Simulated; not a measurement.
PtSe₂: single-point calculation

PtSe₂ (slab, 6 atoms in the cell), computed with DFT, PBE, dispersion d3bj, paw_fr, spin-orbit coupling, PAW set soft_1.

The run did not end well.

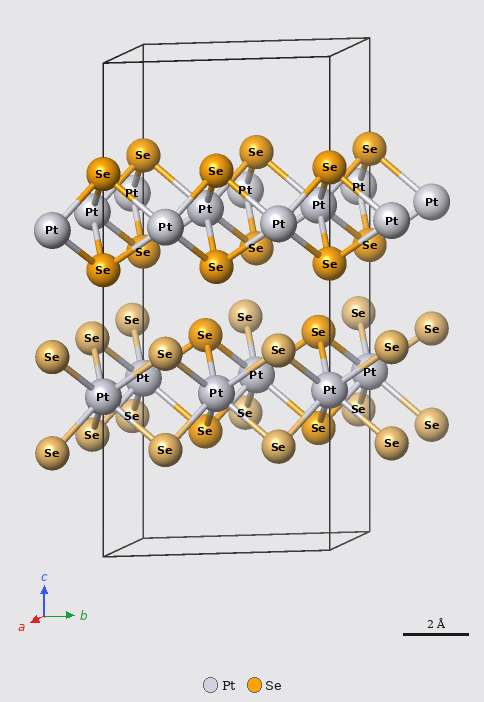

*The structure (ball-and-stick view of the 1 × 2 repeat of the cell, with the vacuum cut short, seen slightly off an axis; neighbours outside the cell are drawn fainter). An atom can appear more than once, as a periodic image.*

Near neighbours in the periodic cell (some may lie outside the picture): Pt has 6 Se at 2.54 to 2.58 Å; Se has 3 Pt at 2.54 to 2.58 Å.

## Input file
```yaml
crystal:
  lattice:
    - [3.5659183657, 0.0, 0.0]
    - [-1.7829591829, 3.0881758925, 0.0]
    - [0.0, 0.0, 23.529262139]
  atoms:
    - { symbol: Pt, position: [0.0, 0.0, 0.2572374417] }
    - { symbol: Se, position: [0.3333333333, 0.6666666667, 0.3202725922] }
    - { symbol: Se, position: [0.3333333333, 0.6666666667, 0.1912512162] }
    - { symbol: Pt, position: [1.3333333333, 1.6666666667, 0.4900888846] }
    - { symbol: Se, position: [1.0, 1.0, 0.5560732085] }
    - { symbol: Se, position: [1.0, 1.0, 0.4270533881] }
basis:
  ecutwfc: 420
kpoints:
  mp_grid: { grid: [9, 9, 1] }
hamiltonian:
  xc: pbe
  pseudopotentials: { kind: paw_fr, paw: { folder: soft_1 } }
  dispersion: d3bj
scf:
  occupations: { method: tetrahedron_uncorrected }
  convergence: { dr2_threshold: 1.0e-05 }
output:
  forces: true
  eigenvalues: true
efield:
  axis: 3
  dipole_correction: true
  ramp_width: 0.04
magnetization:
  noncollinear: true
  spin_orbit: true
```

Hardware: 1 thread of Arm Neoverse V1, 24 GiB of memory available, shared host.

Command:
```bash
dft run input.yaml --threads 1 --pin off --max-ram 3072MiB --backend cpu --events-out ev --progress --plain --runs-dir out
```

## Log
```
Warning: scf.convergence.dr2_threshold = 1e-5 eV is looser than this run's default, which is 1e-7 eV or tighter. The error in the forces grows as the threshold's square root, so leave the key out unless less accurate forces are enough
Engine: dft, aarch64-unknown-linux-gnu
Pseudopotentials: kind: paw_fr
Pseudopotential: Pt, paw, valence charge 18, recommended cutoff 420 eV (normal), [file]
Pseudopotential: Se, paw, valence charge 16, recommended cutoff 420 eV (normal), [file]
Functional definition: PBE
  parameter kappa = 0.804
  parameter beta = 0.06672455060314922
  exchange = pbe_x(kappa = kappa, mu = beta*pi^2/3)
  correlation = pbe_c(beta = beta)
non-collinear run that drives no moment, with spin-orbit: no starting moment large enough to seed its density (crystal.atoms[].spin), no starting occupations that ask for one, no magnetisation constraint and no magnetic field, so the semilocal B_xc is pinned to zero
Crystal: 6 atoms, lattice volume = 259.109 Å³
Basis set: ecut = 420 eV, 5017 PW (Γ), exchange–correlation on 48×48×320 points (8 copies of the dense FFT grid, shifted against one another)
Bands: 120, of which v1, the nominal top of the filled ones, is band 100 counted from 1 (99 counted from 0)
Symmetry: 6 space group operations + 6 with time reversal
k-points: 12 of 81 (time reversal used)
Projection manifold: j_resolved (fully-relativistic pseudo-atomic orbitals)
Non-local potential: Pt, projectors of the file, resolved by j, l = 0: 3, l = 1: 4, l = 2: 4, l = 3: 2
Non-local potential: Se, projectors of the file, resolved by j, l = 0: 2, l = 1: 4, l = 2: 6, l = 3: 2
PAW form: soft (Blöchl's): semilocal exchange-correlation on the pseudo side does not see the compensation charge
PAW one-centre angular grid: Pt, 590 points (default); XC on 64 Gauss nodes
PAW one-centre angular grid: Se, 590 points (default); XC on 96 Gauss nodes
Initial density: superposition of atomic densities (neutral atoms: chi_scale 0, normalization atom)
Initial wavefunctions: pseudopotential atomic-orbital guess
Functional: x = pbe(κ = 0.804, μ = 0.2195149727645171), c = pbe(β = 0.06672455060314922)
SCF iter   1: F=—  HF=-46999.067929 eV  |F-HF|=—  |Δ(HF+E_count)|=         —  Δρ=4.84e-2  dr2=7.71e0  dr2_m=0.00e0 (ungated)  ethr=3.10e-3  |M|=0.00e0 ∫|m|=0.00e0 μB  |m|>n=0.0e0 m-floor=0.0e0 τ_xc=0.0e0  β_m=0.30  p=-0.000 e·Å  D=-1.97e-6 V/Å  ΔV_dip=0.00 eV  dr2_dipole=2.92e-8  V_vac-E_F(+/−)=4.53/4.53 eV  ⟨swp⟩=7.2  Hψ=6580  notcnv=0  defer=95
efield: sawtooth ramp at fractional position 0.8537 (placed from the atoms, in the widest stretch of the axis that holds none; the zero of the levels goes with the place), width 0.0400; the density the first Hamiltonian is built on has a dipole p = -0.000 e·Å; the dipole correction subtracts the counter field D = -1.97e-6 V/Å, which shifts the + side's vacuum level by +0.00 eV against the − side's; the planar-averaged density in the ramp window peaks in size at 3.8e-6 e/Å³
preconditioner: auto → none  [metal: no gap  n_scr=70 (ndim 8)  ℏωp=15.3 eV  f_vac=0.507  sad-step TF]
SCF iter   2: F=—  HF=-46997.933085 eV  |F-HF|=—  |Δ(HF+E_count)|=    1.13e0  Δρ=2.19e-2  dr2=9.73e-1  dr2_m=0.00e0 (ungated)  ethr=3.10e-3  |M|=0.00e0 ∫|m|=0.00e0 μB  |m|>n=0.0e0 m-floor=0.0e0 τ_xc=0.0e0  β_m=0.30  p=-0.000 e·Å  D=-1.63e-6 V/Å  ΔV_dip=0.00 eV  dr2_dipole=1.26e-8  V_vac-E_F(+/−)=4.78/4.78 eV  ⟨swp⟩=2.0  Hψ=2011  notcnv=0  defer=142  κ⁻¹=1.0e0(r=1)
SCF iter   3: F=—  HF=-46997.806248 eV  |F-HF|=—  |Δ(HF+E_count)|=   1.27e-1  Δρ=1.07e-2  dr2=6.96e-1  dr2_m=0.00e0 (ungated)  ethr=9.73e-4  |M|=0.00e0 ∫|m|=0.00e0 μB  |m|>n=0.0e0 m-floor=0.0e0 τ_xc=0.0e0  β_m=0.30  p=0.000 e·Å  D=8.04e-5 V/Å  ΔV_dip=-0.00 eV  dr2_dipole=1.32e-5  V_vac-E_F(+/−)=4.97/4.97 eV  ⟨swp⟩=2.0  Hψ=1810  notcnv=0  defer=144  κ⁻¹=2.0e-1(r=2)
SCF iter   4: F=—  HF=-46997.781294 eV  |F-HF|=—  |Δ(HF+E_count)|=   2.50e-2  Δρ=9.07e-3  dr2=3.18e-1  dr2_m=0.00e0 (ungated)  ethr=6.96e-4  |M|=0.00e0 ∫|m|=0.00e0 μB  |m|>n=0.0e0 m-floor=0.0e0 τ_xc=0.0e0  β_m=0.30  p=-0.000 e·Å  D=-3.38e-4 V/Å  ΔV_dip=0.01 eV  dr2_dipole=4.99e-4  V_vac-E_F(+/−)=4.70/4.70 eV  ⟨swp⟩=2.0  Hψ=1628  notcnv=0  defer=148  κ⁻¹=1.3e-2(r=3)
SCF iter   5: F=—  HF=-46997.770047 eV  |F-HF|=—  |Δ(HF+E_count)|=   1.12e-2  Δρ=4.25e-3  dr2=4.09e-1  dr2_m=0.00e0 (ungated)  ethr=3.18e-4  |M|=0.00e0 ∫|m|=0.00e0 μB  |m|>n=0.0e0 m-floor=0.0e0 τ_xc=0.0e0  β_m=0.30  p=0.011 e·Å  D=7.39e-3 V/Å  ΔV_dip=-0.17 eV  dr2_dipole=2.31e-1  V_vac-E_F(+/−)=4.76/4.93 eV  ⟨swp⟩=2.1  Hψ=1720  notcnv=0  defer=148  κ⁻¹=1.3e-2(r=4)
SCF iter   6: F=—  HF=-46997.765688 eV  |F-HF|=—  |Δ(HF+E_count)|=   4.36e-3  Δρ=3.74e-3  dr2=1.82e-1  dr2_m=0.00e0 (ungated)  ethr=3.18e-4  |M|=0.00e0 ∫|m|=0.00e0 μB  |m|>n=0.0e0 m-floor=0.0e0 τ_xc=0.0e0  β_m=0.30  p=-0.007 e·Å  D=-4.88e-3 V/Å  ΔV_dip=0.11 eV  dr2_dipole=9.91e-2  V_vac-E_F(+/−)=4.90/4.79 eV  ⟨swp⟩=2.1  Hψ=1497  notcnv=0  defer=150  κ⁻¹=1.6e-3(r=5)
SCF iter   7: F=—  HF=-46997.763876 eV  |F-HF|=—  |Δ(HF+E_count)|=   1.81e-3  Δρ=7.67e-4  dr2=7.26e-4  dr2_m=0.00e0 (ungated)  ethr=1.82e-4  |M|=0.00e0 ∫|m|=0.00e0 μB  |m|>n=0.0e0 m-floor=0.0e0 τ_xc=0.0e0  β_m=0.30  p=-0.000 e·Å  D=-1.57e-4 V/Å  ΔV_dip=0.00 eV  dr2_dipole=1.37e-5  V_vac-E_F(+/−)=4.86/4.86 eV  ⟨swp⟩=2.1  Hψ=1372  notcnv=0  defer=150  κ⁻¹=7.0e-5(r=6)
```

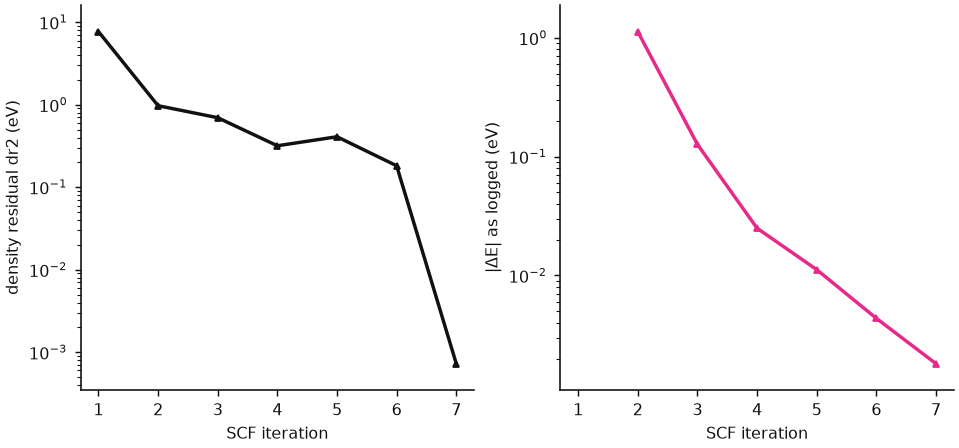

*Convergence of the self-consistent field: density residual dr2 and size of the energy change against the SCF iteration.*

The run ended after 7 iterations.

## Outcome

- outcome: stopped at the time limit
- wall time: 96 s
- peak memory: 1.2 GiB

## Diagnosis

The run was cut off by its time limit, so the output is incomplete. Warnings of the run: the SCF threshold is loose for the printed forces.
